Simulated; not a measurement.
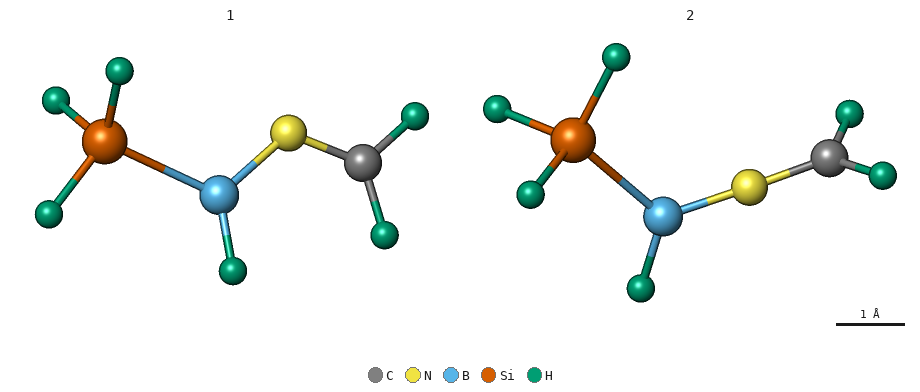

Two geometries of CH₆BNSi (coarse preliminary run), drawn at one scale. One is the start of a relaxation, the other its converged end. A ball-and-stick model, seen at a tilt.

Computed with an electronic-structure code, RKS PBE-D4/def2-SVP. Settings: force threshold 0.03 eV/Å; at most 200 steps.

Which one is relaxed?

Structure 2 is the relaxed one. The start comes from a force field. An H atom moves most after the best rigid fit: 1.42 Å. Largest moves by element: H 1.42 Å, N 0.80 Å, B 0.58 Å, C 0.30 Å, Si 0.14 Å. Near-neighbour distances that change, for instance: B–N 1.503 → 1.353 Å, H–Si 1.413 → 1.508 Å, B–H 1.158 → 1.220 Å, H–Si 1.461 → 1.509 Å. Among the angles between lasting bonds that change: C–N–B 120.3° → 178.5°, B–Si–H 106.2° → 110.4°, N–C–H 125.6° → 121.4°. Among other motions, groups turn about B–Si by about 55°. The energy falls by 162.2 kJ/mol in 18 geometry steps. The largest force component goes from 3.1 to 0.02 eV/Å. Cost: 46 s on 2 threads of Intel Xeon Platinum 8259CL @ 2.50GHz, on a shared host.
